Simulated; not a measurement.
# Calculations on CH$_{7}$BFNO

**1. Relaxation**

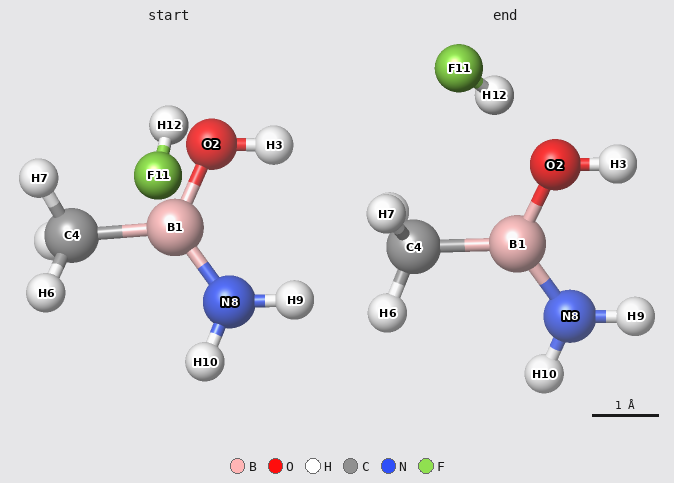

The structure of CH7BFNO before (left) and after (right) a relaxation, at one scale.

Style: ball-and-stick. Shown at a tilt.

The run was meant to prepare an end point of a later path (reaction) calculation, from a guessed geometry; whether the relaxed structure still is that end point isn't judged here.

Method: RHF/6-31G*. (no spin polarisation; force threshold 0.03 eV/Å; at most 50 steps)

Describe what moved and what it gained.

After 17 geometry steps the energy has fallen by 25.7 kJ/mol. The largest force component goes from 0.47 to 0.024 eV/Å. The atom that moves furthest after the best rigid fit is the F atom (1.74 Å). Largest moves by element: F 1.74 Å, H 0.86 Å, O 0.69 Å, N 0.42 Å, B 0.28 Å, C 0.26 Å. Near-neighbour distances that change, for instance: B–O 1.397 → 1.386 Å, F–H 0.917 → 0.922 Å. Among the angles between lasting bonds that change: B–O–H 113.1° → 115.4°. The run took 50 s on 1 thread of Arm Neoverse V1, with other jobs on the host, peak memory 0.16 GiB.

Limits of the set-up: the start holds two separate molecules, 2.2 Å apart at their closest, whose relative position is a soft coordinate and is computed without a dispersion correction; Hartree-Fock leaves out electron correlation.

**2. Relaxation**

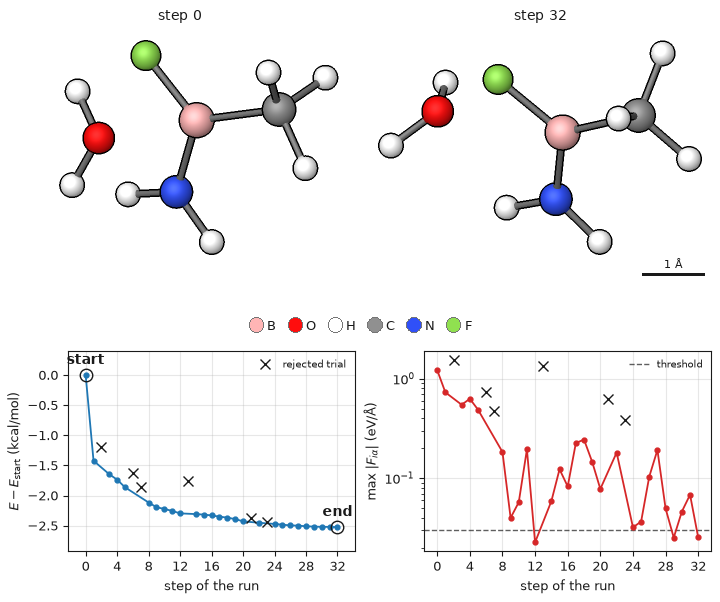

First and last geometry of a relaxation of CH$_{7}$BFNO, with the history of the run. A ball-and-stick model, seen from a free direction.

The run was meant to prepare an end point of a later path (reaction) calculation, from a guessed geometry; whether the relaxed structure still is that end point isn't judged here.

Level of theory: RHF/6-31G*. Set-up: no spin polarisation; force threshold 0.03 eV/Å; at most 50 steps.

**What do the curves and the structures tell?**

It converged. After 26 accepted moves (32 points after the start) the energy has fallen by 2.52 kcal/mol. The largest force component goes from 1.2 to 0.025 eV/Å. The line search rejected the trial steps at points 2, 6, 7, 13, 21, 23 of the run, counted from 0. The forces were under the threshold at step 12 (counted from 0), but the run went on from there. An H atom moves most after the best rigid fit: 1.19 Å. Largest moves by element: H 1.19 Å, O 0.76 Å, N 0.49 Å, F 0.41 Å, B 0.30 Å, C 0.12 Å. Among the contacts that change: H–O 0.970 → 0.949 Å, B–F 1.337 → 1.351 Å, B–N 1.404 → 1.396 Å, C–H 1.083 → 1.088 Å. Among other motions, groups turn about B–C by about 25°. The run took 88 s on 1 thread of Arm Neoverse V1, with other jobs on the host, peak memory 0.16 GiB.

```json
{"step": "0", "E − E(0), kcal/mol": "0.00", "largest force component, eV/Å": "1.2168", "note": ""}
{"step": "1", "E − E(0), kcal/mol": "-1.42", "largest force component, eV/Å": "0.7284", "note": ""}
{"step": "2", "E − E(0), kcal/mol": "-1.19", "largest force component, eV/Å": "1.5438", "note": "rejected"}
{"step": "3", "E − E(0), kcal/mol": "-1.65", "largest force component, eV/Å": "0.5463", "note": ""}
{"step": "4", "E − E(0), kcal/mol": "-1.74", "largest force component, eV/Å": "0.6276", "note": ""}
{"step": "5", "E − E(0), kcal/mol": "-1.86", "largest force component, eV/Å": "0.4881", "note": ""}
{"step": "6", "E − E(0), kcal/mol": "-1.63", "largest force component, eV/Å": "0.7334", "note": "rejected"}
{"step": "7", "E − E(0), kcal/mol": "-1.85", "largest force component, eV/Å": "0.4721", "note": "rejected"}
{"step": "8", "E − E(0), kcal/mol": "-2.12", "largest force component, eV/Å": "0.1833", "note": ""}
{"step": "9", "E − E(0), kcal/mol": "-2.19", "largest force component, eV/Å": "0.0399", "note": ""}
{"step": "10", "E − E(0), kcal/mol": "-2.22", "largest force component, eV/Å": "0.0573", "note": ""}
{"step": "11", "E − E(0), kcal/mol": "-2.25", "largest force component, eV/Å": "0.1945", "note": ""}
{"step": "12", "E − E(0), kcal/mol": "-2.30", "largest force component, eV/Å": "0.0226", "note": ""}
{"step": "13", "E − E(0), kcal/mol": "-1.76", "largest force component, eV/Å": "1.3475", "note": "rejected"}
{"step": "15", "E − E(0), kcal/mol": "-2.32", "largest force component, eV/Å": "0.1228", "note": ""}
{"step": "16", "E − E(0), kcal/mol": "-2.33", "largest force component, eV/Å": "0.0825", "note": ""}
{"step": "17", "E − E(0), kcal/mol": "-2.35", "largest force component, eV/Å": "0.2256", "note": ""}
{"step": "18", "E − E(0), kcal/mol": "-2.37", "largest force component, eV/Å": "0.2439", "note": ""}
{"step": "19", "E − E(0), kcal/mol": "-2.39", "largest force component, eV/Å": "0.1458", "note": ""}
{"step": "20", "E − E(0), kcal/mol": "-2.43", "largest force component, eV/Å": "0.0779", "note": ""}
{"step": "22", "E − E(0), kcal/mol": "-2.45", "largest force component, eV/Å": "0.1807", "note": ""}
{"step": "23", "E − E(0), kcal/mol": "-2.44", "largest force component, eV/Å": "0.3867", "note": "rejected"}
{"step": "24", "E − E(0), kcal/mol": "-2.47", "largest force component, eV/Å": "0.0320", "note": ""}
{"step": "25", "E − E(0), kcal/mol": "-2.48", "largest force component, eV/Å": "0.0366", "note": ""}
{"step": "26", "E − E(0), kcal/mol": "-2.50", "largest force component, eV/Å": "0.1037", "note": ""}
{"step": "27", "E − E(0), kcal/mol": "-2.50", "largest force component, eV/Å": "0.1920", "note": ""}
{"step": "29", "E − E(0), kcal/mol": "-2.51", "largest force component, eV/Å": "0.0252", "note": ""}
{"step": "30", "E − E(0), kcal/mol": "-2.52", "largest force component, eV/Å": "0.0462", "note": ""}
{"step": "31", "E − E(0), kcal/mol": "-2.52", "largest force component, eV/Å": "0.0681", "note": ""}
{"step": "32", "E − E(0), kcal/mol": "-2.52", "largest force component, eV/Å": "0.0253", "note": ""}
```

Limits of the set-up: Hartree-Fock leaves out electron correlation.

**3. Path**

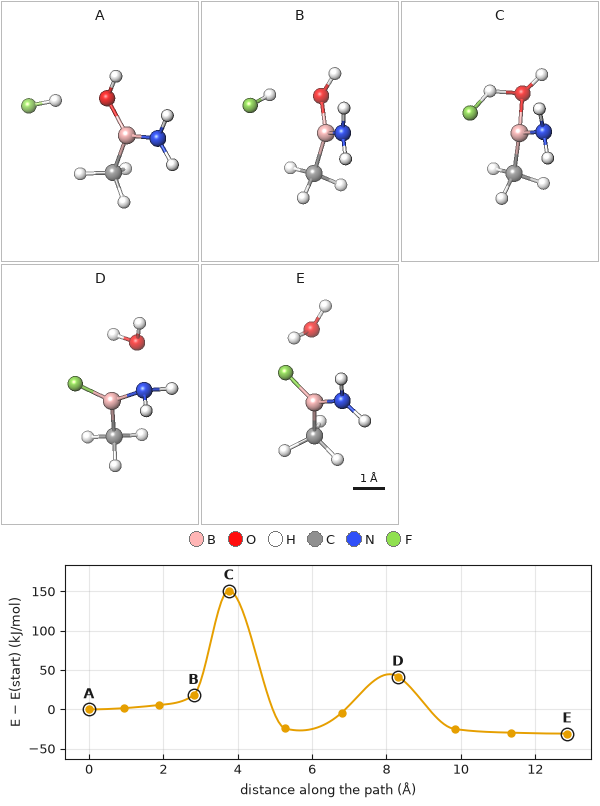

A nudged-elastic-band calculation for CH7BFNO. Images are numbered from 0 (start) to 10 (end). Frames A to E are images 0, 3, 4, 7, 10. A ball-and-stick model, seen at a tilt.

These are results of RHF/6-31G*, not measurements. Set-up: 9 movable images; climbing image; force threshold 0.05 eV/Å; iteration limit 60; starting path through a guess of the saddle point.

Q: What happens along the path, and what is the barrier?

A: Forward barrier 151.2 kJ/mol, backward barrier 181.9 kJ/mol, with image 4 at the top; the reaction energy is −30.7 kJ/mol. The profile has 2 maxima (images 4, 7) with a dip at image 5 (−24.3 kJ/mol), so the process runs in steps. The path has more than one stage, and so few images may leave a stage unresolved. Breaking: B–O (1.39 → 3.46 Å), F–H (0.92 → 2.11 Å). Forming: B–F (3.51 → 1.35 Å), H–O (1.79 → 0.95 Å). The band converged in 49 iterations. The largest component of the band force went from 26 to 0.045 eV/Å. The climbing image converged on the top of the path. Its vibrational analysis gives one imaginary mode (1382i cm⁻¹), as a transition state must have.

Limits of the set-up: Hartree-Fock leaves out electron correlation.
